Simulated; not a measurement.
A series of calculations on Ge2H5F

**1. Relaxation**

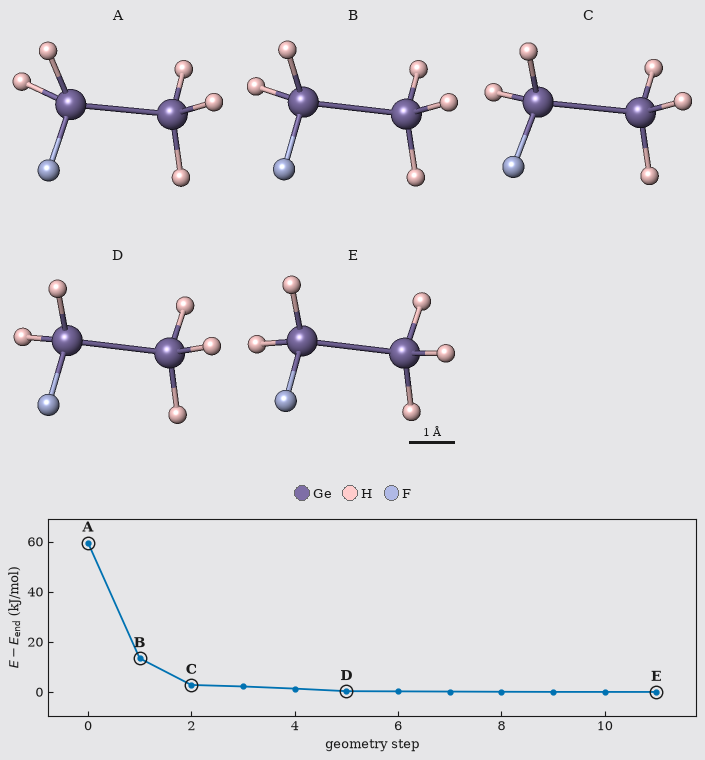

Frames of a relaxation of Ge$_{2}$H$_{5}$F, marked on the history of the run. Style: ball-and-stick. Shown at a tilt.

The run was meant to prepare an end point of a later path (reaction) calculation, from a guessed geometry; whether the relaxed structure still is that end point isn't judged here.

Method: RKS B3LYP/def2-SVP. Settings: no spin polarisation; force threshold 0.03 eV/Å; at most 50 steps.

Question: What happens along the run?

Answer: After 11 geometry steps the energy has fallen by 59.6 kJ/mol. The largest force component goes from 1.4 to 0.015 eV/Å. The forces were under the threshold at step 5 (counted from 0), but the run went on from there. The largest move after the best rigid fit is that of an H atom, 0.58 Å. Largest moves by element: H 0.58 Å, F 0.33 Å, Ge 0.12 Å. Among the contacts that change: Ge–Ge 2.425 → 2.443 Å, Ge–H 1.530 → 1.545 Å. Among the angles between lasting bonds that change: H–Ge–H 77.9° → 110.5°, H–Ge–Ge 123.1° → 113.7°, H–Ge–Ge 122.2° → 113.7°. Cost: 27 s on 2 threads of Arm Neoverse V2, with other jobs on the host, peak memory 0.24 GiB. From step 0 to 1: H atoms move most (0.19 Å), energy −46.2 kJ/mol. From step 1 to 2: H atoms move most (0.18 Å), energy −10.6 kJ/mol. From step 2 to 5: the F atom moves most (0.14 Å), energy −2.48 kJ/mol. From step 5 to 11: H and F atoms move most (0.18 Å), energy −0.31 kJ/mol.

```json
{"step": "0", "E − E(0), kJ/mol": "0.00", "largest force component, eV/Å": "1.4485"}
{"step": "1", "E − E(0), kJ/mol": "-46.15", "largest force component, eV/Å": "0.6215"}
{"step": "2", "E − E(0), kJ/mol": "-56.79", "largest force component, eV/Å": "0.5088"}
{"step": "3", "E − E(0), kJ/mol": "-57.39", "largest force component, eV/Å": "0.2259"}
{"step": "4", "E − E(0), kJ/mol": "-58.25", "largest force component, eV/Å": "0.5450"}
{"step": "5", "E − E(0), kJ/mol": "-59.27", "largest force component, eV/Å": "0.0177"}
{"step": "6", "E − E(0), kJ/mol": "-59.35", "largest force component, eV/Å": "0.0627"}
{"step": "7", "E − E(0), kJ/mol": "-59.43", "largest force component, eV/Å": "0.1067"}
{"step": "8", "E − E(0), kJ/mol": "-59.51", "largest force component, eV/Å": "0.0918"}
{"step": "9", "E − E(0), kJ/mol": "-59.56", "largest force component, eV/Å": "0.0341"}
{"step": "10", "E − E(0), kJ/mol": "-59.57", "largest force component, eV/Å": "0.0322"}
{"step": "11", "E − E(0), kJ/mol": "-59.58", "largest force component, eV/Å": "0.0146"}
```

**2. Relaxation**

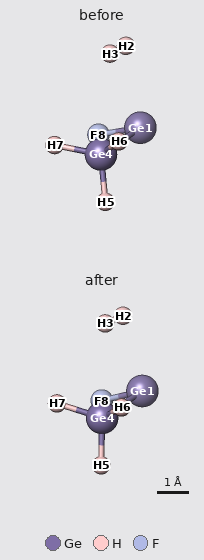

The structure of Ge2H5F before (top) and after (bottom) a relaxation, at one scale.

A ball-and-stick model, seen from a free direction.

The run was meant to prepare an end point of a later path (reaction) calculation, from a guessed geometry; whether the relaxed structure still is that end point isn't judged here.

All numbers below come from RKS B3LYP/def2-SVP. Set-up: no spin polarisation; force threshold 0.03 eV/Å; at most 50 steps.

**What changed between the two?**

Over 7 accepted moves (9 points after the start) the energy falls by 4.49 kJ/mol. The largest force component goes from 1.3 to 0.018 eV/Å. The line search rejected the trial steps at points 2, 3 of the run, counted from 0. The largest move after the best rigid fit is that of H7, 0.23 Å. Largest moves by element: H 0.23 Å, F 0.11 Å, Ge 0.09 Å. Some distances before and after: H2–H3 0.720 → 0.765 Å, Ge4–H5 1.557 → 1.553 Å. Among the angles between lasting bonds that change: Ge1–Ge4–H5 104.9° → 107.4°.

Limits of the set-up: the start holds two separate molecules, 2.7 Å apart at their closest, whose relative position is a soft coordinate and is computed without a dispersion correction.

**3. Path**

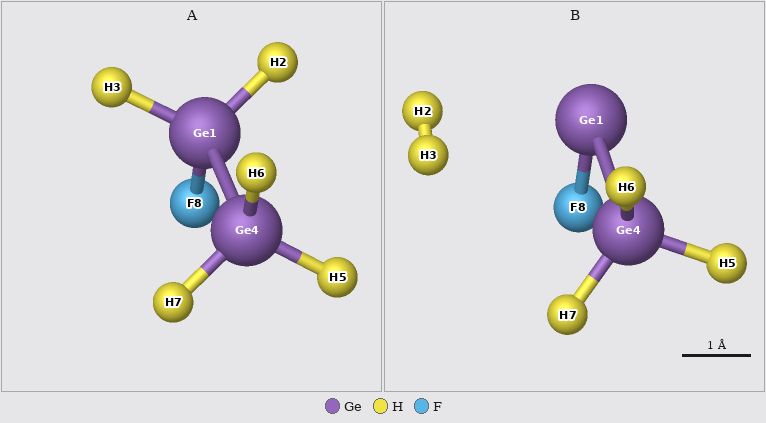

The two relaxed end points of a path for Ge$_{2}$H$_{5}$F. A ball-and-stick model, seen from a free direction.

The calculation used RKS B3LYP/def2-SVP.

Settings: 5 movable images; climbing image; force threshold 0.05 eV/Å; iteration limit 60.

Start:
```xyz
8

Ge    0.2328    0.0795    0.1923
H    -0.1362   -0.2678    1.6520
H     1.7626    0.2381    0.0431
Ge   -1.0415    1.9516   -0.7241
H    -2.5513    1.6679   -0.6055
H    -0.7049    3.2336    0.0677
H    -0.6750    2.1646   -2.2054
F    -0.1952   -1.3372   -0.7585
```

End:
```xyz
8

Ge   -0.9032   -0.3302    0.6449
H     1.6352   -0.0091    0.9888
H     1.6318    0.4932    0.4111
Ge   -1.1503    1.8637   -0.6584
H    -2.5849    1.8932   -1.2526
H    -1.0029    3.1432    0.2074
H    -0.1738    1.9890   -1.8548
F    -0.7606   -1.3128   -0.8247
```

Predict the minimum-energy path and its barrier.

The energy climbs by 1.94 eV to image 3 and then falls by 0.75 eV, so the end point sits at +1.18 eV. Breaking: Ge1–H2 (1.55 → 1.56 at the top → 2.58 Å), Ge1–H3 (1.55 → 1.75 at the top → 2.68 Å). Forming: H2–H3 (2.54 → 2.09 at the top → 0.77 Å). The band is converged.

Energies of the converged images:

```
image  path (Å)  E (eV)
    0      0.00   0.000
    1      0.78   0.097
    2      1.56   0.829
    3      2.34   1.936
    4      5.61   1.196
    5      8.88   1.199
    6     12.16   1.182
```

The geometry at the top of the path:

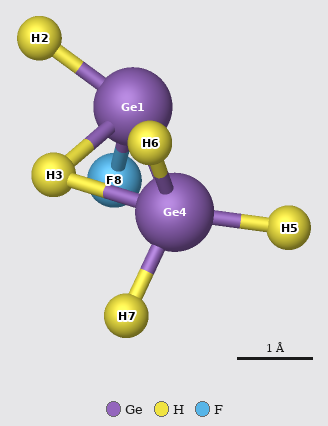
